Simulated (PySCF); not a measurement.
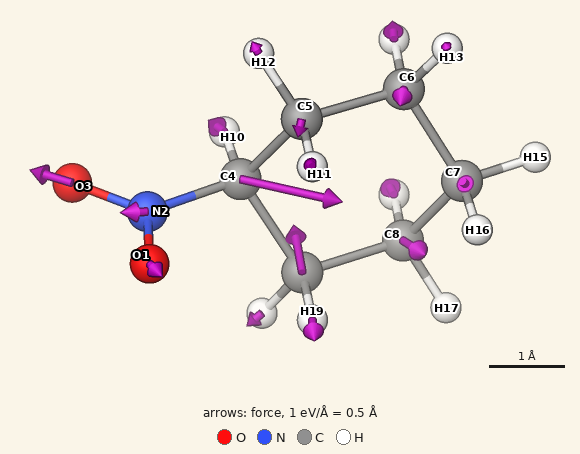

Starting geometry of C₆H₁₁NO₂ with the computed forces as purple arrows. The picture is a ball-and-stick view, seen from a free direction.

The start comes from GFN2-xTB. Its atoms were then displaced at random by about 0.01 Å.

All numbers below come from PBE0-D3(BJ)/def2-SVP geometry optimisation, gas phase in PySCF. 

Is this structure relaxed? If not, where do the atoms go?

It isn't relaxed: the largest force vector, on a C atom, is 3.00 eV/Å. The final displacements follow the starting forces only in part (cosine between the two patterns 0.52). The largest move after the best rigid fit is that of an H atom, 0.062 Å. Largest moves by element: H 0.062 Å, C 0.053 Å, O 0.034 Å, N 0.030 Å. Near-neighbour distances that change, for instance: C–N 1.445 → 1.502 Å, C–H 1.072 → 1.102 Å, C–C 1.548 → 1.523 Å, C–C 1.513 → 1.525 Å. Bond angles that change, for instance: N–C–H 109.2° → 104.2°, C–C–C 108.5° → 111.9°, C–C–H 107.8° → 110.9°. After 6 geometry steps the energy has fallen by 0.179 eV.

Run time: the PBE0-D3(BJ)/def2-SVP geometry optimisation behind this (20 atoms in its input) took 1.9 min of wall time on one thread of Arm Neoverse V1, with a peak memory of 0.79 GiB. The host was shared, so the time is rough.
